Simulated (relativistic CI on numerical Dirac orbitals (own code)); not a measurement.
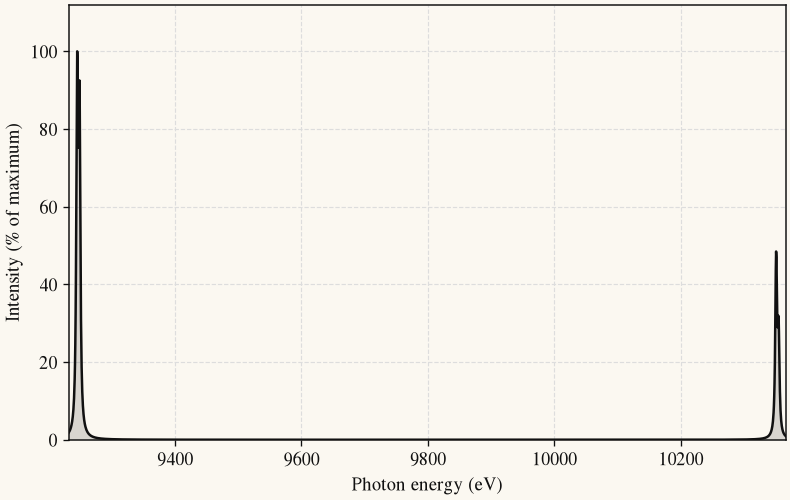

Computed core-level spectrum (absorption) of an ion of charge +3 in a field of D4h symmetry with 10Dq = 27,350, Ds = 430, Dt = −500 cm⁻¹. Multiplet model: relativistic Dirac–Coulomb–Breit theory, one configuration a step, Slater integrals scaled by 0.8, 80 K, Voigt broadening (Lorentzian 3 eV, Gaussian 1 eV full widths), computed with a radial Dirac CI code.

> Which element and which edge or line is it?

L₂,₃ X-ray absorption of Lu IV (Lu³⁺), initial configuration [Xe] 4f¹⁴. The main maxima lie at 9245.6 eV (100), 9249.0 eV (93), 10351.1 eV (48) and 10354.6 eV (32), heights in % of the largest; the centroid is at 9575.3 eV. The lower edge holds 0.70 of the intensity (branching ratio, edges parted at 9800 eV), and the core spin-orbit splitting of the orbitals is 1130 eV. The ground state has S = 0.00.

Note: free-ion energies, so absolute edge positions are off by a few eV from solids.
